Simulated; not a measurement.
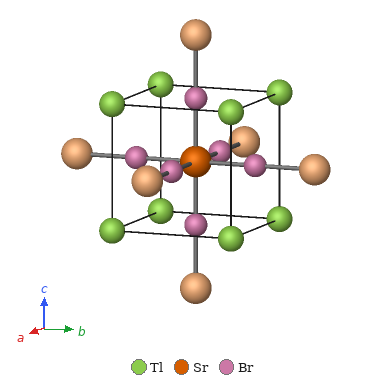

An orthographic ball-and-stick view of the structure, slightly off an axis. The conventional unit cell is drawn as a box. Every bond is drawn to its end, so some atoms lie outside the box, in fainter colours.

SrTlBr3, cubic perovskite, space group Pm-3m (No. 221), a = 5.903 Å, b = 5.903 Å, c = 5.903 Å, α = 90.00°, β = 90.00°, γ = 90.00°. The model was built from a structure type filled with these elements by a generator (whether the compound takes this form wasn't checked). Earlier steps of the study may have refined or changed the cell and positions. An electronic-structure calculation with the program was run on it.

This one geometry was computed with an electronic-structure code (DFT, plane waves, PAW) at three levels of theory: PBE, r2SCAN and HSE06. It was relaxed beforehand with r2SCAN.

### How does the band gap change with the level of theory?

PBE: a gap of 3.16 eV, indirect; r2SCAN: a gap of 3.62 eV, indirect; HSE06: a gap of 4.23 eV, indirect.

### Collect the results in a table.

| level | cutoff (eV) | k-mesh of the run's cell | gap (eV) | pressure (GPa) |
| --- | --- | --- | --- | --- |
| PBE | 420 | 4×4×4 | 3.16 | 0.6 |
| r2SCAN | 500 | 4×4×4 | 3.62 | 0.0 |
| HSE06 | 420 | 4×4×4 | 4.23 | 0.4 |

Gaps are taken on the k-mesh, the band path or extra points of each run.

Wall times with 5 atoms in the input: PBE single point, 8.4 s; r2SCAN single point, 18 s; HSE06 single point, 7.7 min. They ran on 2 threads (processor not recorded). Each time covers all that its run computed. The program was a development build.
